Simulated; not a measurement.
# Calculations on AlSiH₇O

**1. Relaxation**

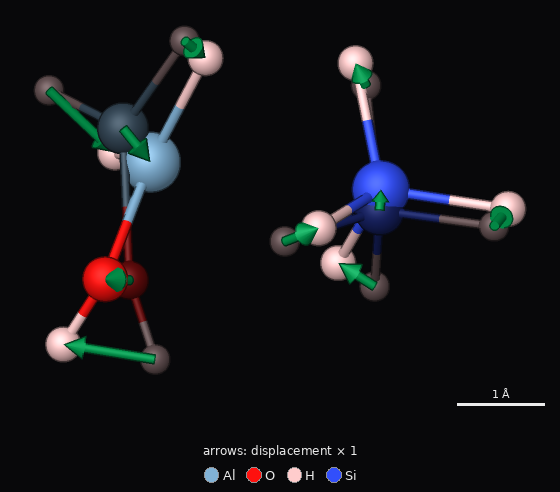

This is a relaxation of AlSiH₇O. The starting structure is drawn faded, the final one solid; green arrows show the displacements, at their true length. The two geometries are superimposed by the best rigid fit.

Style: ball-and-stick. Shown at a tilt.

The run was meant to prepare an end point of a later path (reaction) calculation, from a guessed geometry; whether the relaxed structure still is that end point isn't judged here.

Computed with RKS PBE-D4/def2-SVP. Settings: no spin polarisation; force threshold 0.03 eV/Å; at most 50 steps.

> Which element moves most?

Hydrogen: up to 1.11 Å, against 0.55 Å for oxygen.

> What did the optimiser do to the structure, and how much energy did it gain?

The atom that moves furthest after the best rigid fit is an H atom (1.11 Å). By element the largest moves are H 1.11 Å, O 0.55 Å, Al 0.51 Å, Si 0.24 Å. Near-neighbour distances that change, for instance: Al–Si 3.616 → 3.202 Å, Al–H 2.465 → 2.138 Å, H–Si 1.460 → 1.523 Å, Al–O 1.792 → 1.729 Å. Among the angles between lasting bonds that change: Al–O–H 161.0° → 122.4°, H–Si–H 109.7° → 106.2°, O–Al–H 117.6° → 120.5°. After 19 accepted moves (21 points after the start) the energy has fallen by 0.447 eV. Largest force component: 1.9 eV/Å at the start, 0.028 eV/Å at the end. The line search rejected the trial steps at points 13, 16 of the run, counted from 0. Cost: 32 s on 2 threads of Intel(R) Xeon(R) Platinum 8259CL CPU @ 2.50GHz (Skylake/Cascade Lake), with other jobs on the host, peak memory 0.14 GiB.

Limits of the set-up: the start holds two separate molecules, 2.3 Å apart at their closest, whose relative position is a soft coordinate.

**2. Relaxation**

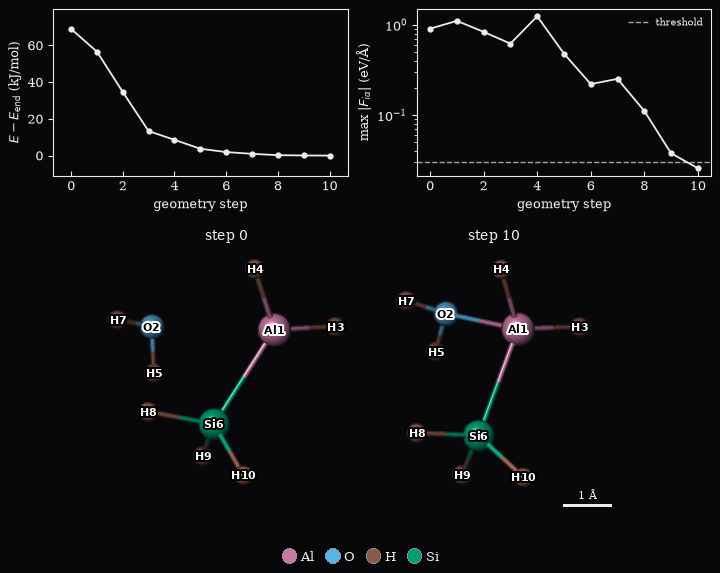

First and last geometry of a relaxation of AlSiH$_{7}$O, with the history of the run. The picture is a ball-and-stick view, seen at a tilt.

The run was meant to prepare an end point of a later path (reaction) calculation, from a guessed geometry; whether the relaxed structure still is that end point isn't judged here.

Computed with an electronic-structure code, RKS PBE-D4/def2-SVP. (no spin polarisation; force threshold 0.03 eV/Å; at most 50 steps)

> Did the run converge, and what did it change?

It converged. The largest move after the best rigid fit is that of O2, 0.66 Å. Largest moves by element: O 0.66 Å, H 0.61 Å, Al 0.56 Å, Si 0.29 Å. Near-neighbour distances that change, for instance: Al1–O2 3.154 → 2.063 Å, Al1–Si6 2.354 → 2.475 Å, Si6–H9 1.517 → 1.522 Å. New bonds form, among them: Al1–O2 (3.15 → 2.06 Å). Among the angles between lasting bonds that change: H3–Al1–Si6 121.7° → 117.1°, H5–O2–H7 102.8° → 105.9°. After 10 geometry steps the energy has fallen by 68.9 kJ/mol. Largest force component: 0.91 eV/Å at the start, 0.026 eV/Å at the end.

**3. Path**

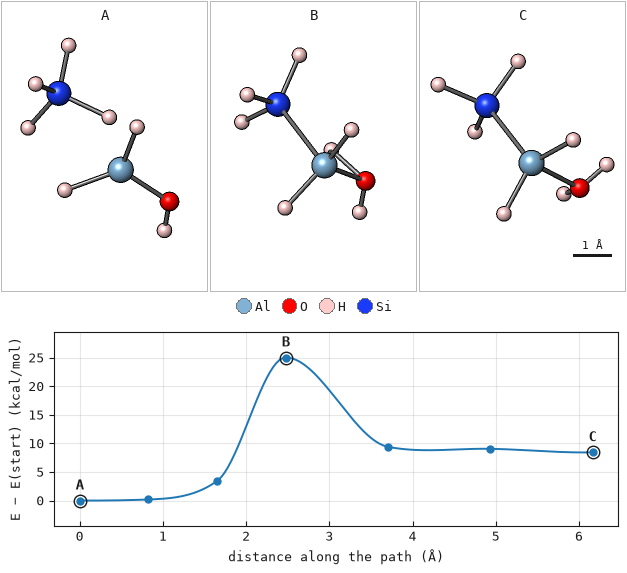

A search for the minimum-energy path of AlSiH$_{7}$O by the nudged elastic band. Images are numbered from 0 (start) to 6 (end). Frames A to C are images 0, 3, 6. The picture is a ball-and-stick view, seen from a free direction.

Level of theory: RKS PBE-D4/def2-SVP. Set-up: 5 movable images; climbing image; force threshold 0.03 eV/Å; iteration limit 60; starting path through a guess of the saddle point.

**What happens along the path, and what is the barrier?**

Breaking: H–Si (1.52 → 3.26 Å). Forming: Al–Si (3.20 → 2.47 Å), H–O (2.91 → 0.98 Å). The highest point, image 3, lies 25.0 kcal/mol above the start and 16.6 kcal/mol above the end; the end is at +8.4 kcal/mol relative to the start. The band converged in 18 iterations. The largest component of the band force went from 11 to 0.02 eV/Å. The climbing image converged on the top of the path. Its vibrational analysis gives one imaginary mode (1088i cm⁻¹), as a transition state must have.
